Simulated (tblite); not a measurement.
**Run report: C₃H₅F₂PSi, relaxed scan**

System: C₃H₅F₂PSi, SMILES FC1=C([Si@H](F)P)C1.
Method: GFN2-xTB relaxed scan under a harmonic restraint, gas phase (tblite 0.8.0).

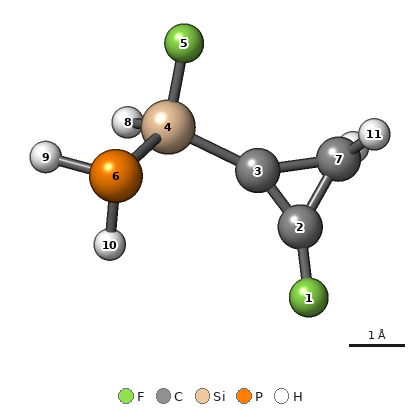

Figure 1. The structure (ball-and-stick view, seen at a tilt; atoms are numbered from 1 in the order of the input).

Key numbers

```json
{"quantity": "outcome", "value": "converged"}
{"quantity": "hardware", "value": "1 CPU thread, shared host"}
{"quantity": "wall time", "value": "2.2 s"}
{"quantity": "peak memory", "value": "0.17 GiB"}
```

Input file
```
{"job": {"xc": "GFN2-xTB", "basis": "xTB", "coordinate": [["t", [9, 3, 8, 5], 0.3333333333333333], ["t", [3, 8, 9, 5], 0.3333333333333333], ["t", [8, 9, 3, 5], 0.3333333333333333]], "kind": "drive"}, "charge": 0, "multiplicity": 1}
F     -1.953832    -1.696881    -1.264252
C     -1.599890    -0.581390    -0.662018
C     -0.702714     0.102829    -0.014798
Si     0.988282     0.307423     0.721541
F      1.257623     1.894102     0.811798
P      2.508692    -0.517800    -0.695557
C     -2.083363     0.751537    -0.265917
H      0.999826    -0.110177     2.119916
H      3.482870    -0.720022     0.270734
H      2.048418    -1.821532    -0.602922
H     -2.167214     1.539064    -1.005039
H     -2.777499     0.852162     0.560487
```

The first line tells a small driver script what to run in tblite; the rest is the geometry in Å.

Launched with:
```bash
OMP_NUM_THREADS=1 python <driver script> task.json out
```

The program's output
```
point  coordinate     E/eV
  0     40.300     -615.89347
  1     21.800     -615.32724
  2      0.300     -614.98228
  3    -21.600     -615.26356
  4    -40.200     -615.87663
  5    -52.100     -616.09130
  6    -60.000     -615.89129
```

Hardware: one thread of Arm Neoverse V1. The machine was shared with other jobs.
